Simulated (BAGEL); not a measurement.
# [SiH3]+ (SMILES [SiH3+]) at HF/3-21G (density fitting with qzvpp-jkfit)

What is the vertical ionisation energy of [SiH3]+ at HF/3-21G (density fitting with qzvpp-jkfit)? 

Program for the calculation: BAGEL 1.2.2.

2 further runs of the same task are left out: 2 that didn't finish.

## (1) The structure to begin with

[SiH3]+ has 4 atoms, charge +1, and is taken as a singlet. SMILES: `[SiH3+]`. The shape is that of a PBE0-D4/def2-TZVP optimisation.

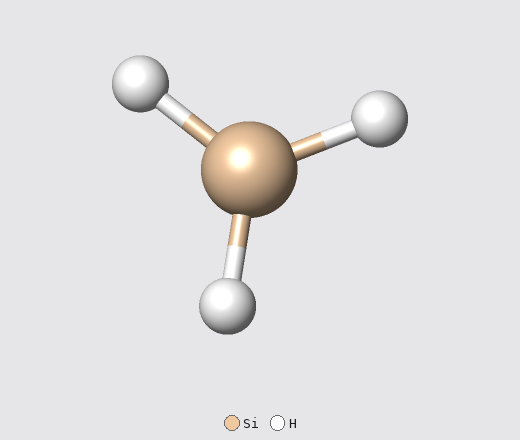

The structure, seen from a chosen angle (silicon light orange, hydrogen white).

## (2) A single-point energy at HF/3-21G (density fitting with qzvpp-jkfit)

The input, calc.json:

```json
{ "bagel": [

{
  "title": "molecule",
  "basis": "3-21g",
  "df_basis": "qzvpp-jkfit",
  "angstrom": "true",
  "geometry": [
    { "atom": "Si", "xyz": [       0.000000,       0.000000,       0.000000 ] },
    { "atom": "H", "xyz": [       0.686900,       0.675400,       1.113000 ] },
    { "atom": "H", "xyz": [      -0.118400,      -1.467200,      -0.009900 ] },
    { "atom": "H", "xyz": [      -0.568500,       0.791700,      -1.103100 ] }
  ]
},

{ "title": "hf", "charge": 1 },

{ "title": "print", "file": "orbitals.molden", "orbitals": "true" }

]}
```

The run is started by

```sh
$ BAGEL_NUM_THREADS=1 BAGEL calc.json > calc.out
```

Standard output:

```text
* using 1 threads per process

  ===============================================================
  ===============================================================

  *** Geometry ***

  { "atom" : "Si", "xyz" : [      0.000000,      0.000000,      0.000000 ] },
  { "atom" : "H", "xyz" : [      1.298053,      1.276321,      2.103265 ] },
  { "atom" : "H", "xyz" : [     -0.223744,     -2.772606,     -0.018708 ] },
  { "atom" : "H", "xyz" : [     -1.074309,      1.496096,     -2.084557 ] },

  Number of auxiliary basis functions:      182

  Since a DF basis is specified, we compute 2- and 3-index integrals:
    o Being stored without compression. Storage requirement is 0.001 GB

  Number of basis functions:       19
  Number of electrons      :       17

    * METHOD: MOLECULE                             0.02

  *** RHF ***

  === Nuclear Repulsion ===
    15.7214500870

      * DIIS with orbital gradients will be used.

  === RHF iteration (3-21g) ===
      0       -288.76272599          0.01890353           0.00
      1       -288.79742531          0.00380251           0.00
      2       -288.79820252          0.00059797           0.00
      3       -288.79823034          0.00007264           0.00
      4       -288.79823080          0.00000591           0.00
      5       -288.79823080          0.00000047           0.00
      6       -288.79823080          0.00000008           0.00
      7       -288.79823080          0.00000000           0.00
    * SCF iteration converged.

    * Permanent dipole moment:
           (    0.000002,    -0.000052,     0.000005) a.u.

    * METHOD: HF                                   0.04

    * METHOD: PRINT                                0.00

  ===============================================================
```

Run time: 0.26 s. Hardware: 1 thread of Intel Xeon Platinum 8488C (Sapphire Rapids), shared host.

## (3) Doublet [SiH3]2+

Changes to calc.json since step 2:

```diff
@@ -6,3 +6,3 @@
   "df_basis": "qzvpp-jkfit",
-  "angstrom": "true",
+  "angstrom": true,
   "geometry": [
@@ -15,5 +15,13 @@
 
-{ "title": "hf", "charge": 1 },
+{
+  "title": "uhf",
+  "charge": 2,
+  "nopen": 1
+},
 
-{ "title": "print", "file": "orbitals.molden", "orbitals": "true" }
+{
+  "title": "print",
+  "file": "orbitals.molden",
+  "orbitals": true
+}
```

The run is started by

```sh
$ BAGEL_NUM_THREADS=1 BAGEL calc.json > calc.out
```

Standard output:

```text
* using 1 threads per process

  ===============================================================
  ===============================================================

  *** Geometry ***

  { "atom" : "Si", "xyz" : [      0.000000,      0.000000,      0.000000 ] },
  { "atom" : "H", "xyz" : [      1.298053,      1.276321,      2.103265 ] },
  { "atom" : "H", "xyz" : [     -0.223744,     -2.772606,     -0.018708 ] },
  { "atom" : "H", "xyz" : [     -1.074309,      1.496096,     -2.084557 ] },

  Number of auxiliary basis functions:      182

  Since a DF basis is specified, we compute 2- and 3-index integrals:
    o Being stored without compression. Storage requirement is 0.001 GB

  Number of basis functions:       19
  Number of electrons      :       17

    * METHOD: MOLECULE                             0.02

  *** Open-shell HF ***

  === Nuclear Repulsion ===
    15.7214500870

      * DIIS with orbital gradients will be used.

  === UHF iteration (3-21g) ===
      0       -287.96483806          0.05339086           0.00
      1       -288.05021307          0.01246169           0.00
      2       -288.05445512          0.00524340           0.00
      3       -288.05558114          0.00230711           0.00
      4       -288.05581884          0.00041393           0.00
      5       -288.05583044          0.00010852           0.00
      6       -288.05583279          0.00005378           0.00
      7       -288.05583355          0.00004546           0.00
      8       -288.05583384          0.00004463           0.00
      9       -288.05583399          0.00004512           0.00
     10       -288.05583327          0.00004137           0.00
     11       -288.05583072          0.00001523           0.00
     12       -288.05583050          0.00000468           0.00
     13       -288.05583048          0.00000100           0.00
     14       -288.05583048          0.00000054           0.00
     15       -288.05583048          0.00000024           0.00
     16       -288.05583048          0.00000014           0.00
     17       -288.05583048          0.00000008           0.00
     18       -288.05583048          0.00000006           0.00
     19       -288.05583048          0.00000005           0.00
     20       -288.05583048          0.00000001           0.00
     21       -288.05583048          0.00000001           0.00
    * SCF iteration converged.

    * S^2 (UHF) is 0.7693

    * Permanent dipole moment:
           (    0.044014,     0.545335,     0.003687) a.u.

    * METHOD: UHF                                  0.06

    * METHOD: PRINT                                0.00

  ===============================================================
```

Run time: 0.26 s. Hardware: 1 thread of Intel Xeon Platinum 8488C (Sapphire Rapids), shared host.

## (4) Outcome

At HF/3-21G (density fitting with qzvpp-jkfit):

| quantity | value |
| --- | --- |
| singlet [SiH3]+: total energy | -288.79823 Eh |
| singlet [SiH3]+: HOMO energy | -21.03 eV |
| singlet [SiH3]+: LUMO energy | -6.93 eV |
| singlet [SiH3]+: HOMO–LUMO gap | 14.11 eV |
| doublet [SiH3]2+: total energy | -288.05583 Eh |
| doublet [SiH3]2+: ⟨S²⟩ | 0.769 |
| vertical ionisation energy (to the doublet dication) | 20.202 eV |

Removing an electron at fixed nuclei costs 20.20 eV (1949 kJ/mol). The negative HOMO energy of the first species, 21.03 eV, lies 0.83 eV above that difference.
